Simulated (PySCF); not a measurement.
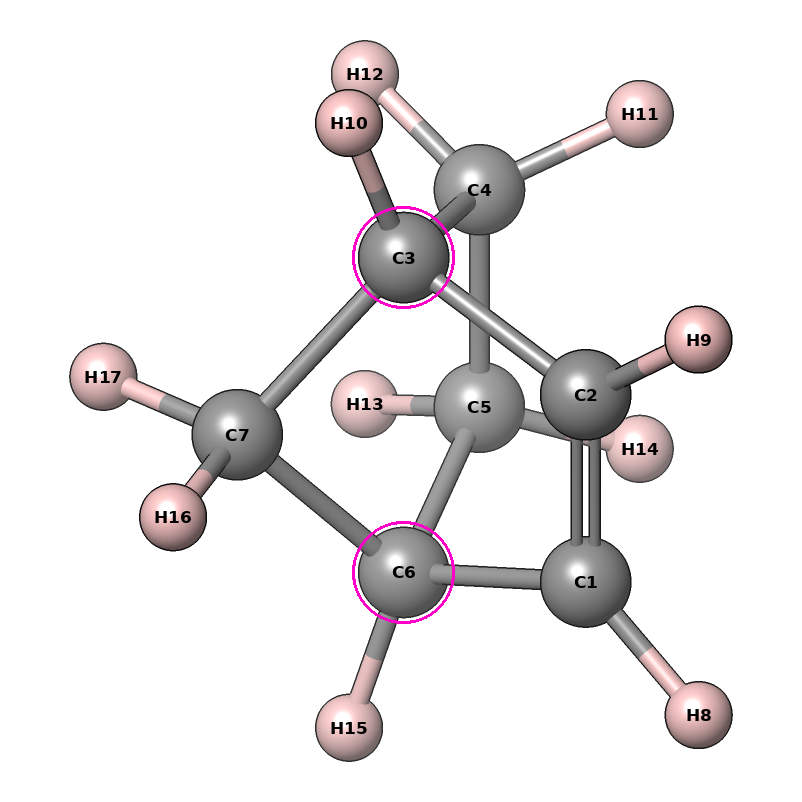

Distant atoms are faded towards the background colour. Circles mark the stereogenic atoms. The geometry was computed by an optimisation with GFN2-xTB. No frequency run is at hand to confirm it as a minimum.

> Assign CIP descriptors.

C3: S (priorities C2 > C7 > C4 > H10); C6: R (priorities C1 > C7 > C5 > H15).

The TDDFT wB97X-D/def2-SVPD run behind this (17 atoms in its input) needed 47 s (wall time) on one thread (processor not recorded).
